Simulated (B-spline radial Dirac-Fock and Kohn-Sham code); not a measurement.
Mendelevium (Z = 101). Computed with a radial B-spline solver: a Dirac–Hartree–Slater potential of the neutral atom, no hole, surface-current nucleus.

A figure with this caption is to be made: «Internal conversion coefficients by shell for magnetic multipoles at a transition energy of 2060 keV (K and L shells).» What will it show?

The shells shown sum to 0.0109 (M1), 0.0262 (M2), 0.0403 (M3), 0.0580 (M4), 0.0815 (M5). The largest bar is K for M1, K for M2, K for M3, K for M4, K for M5.

Here it is:

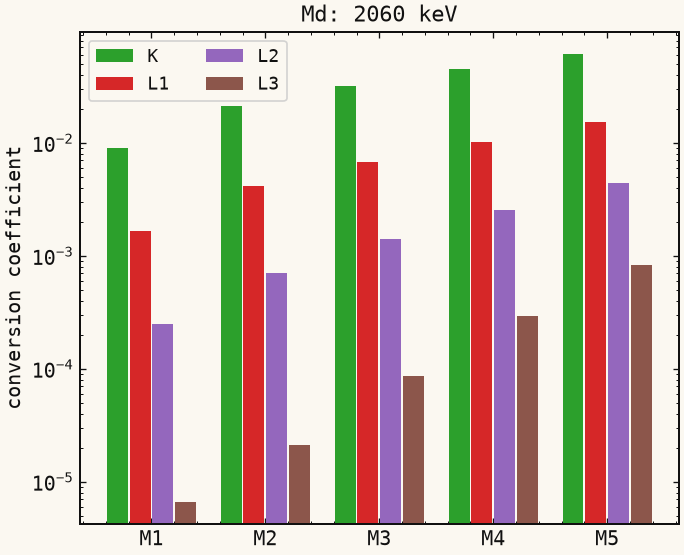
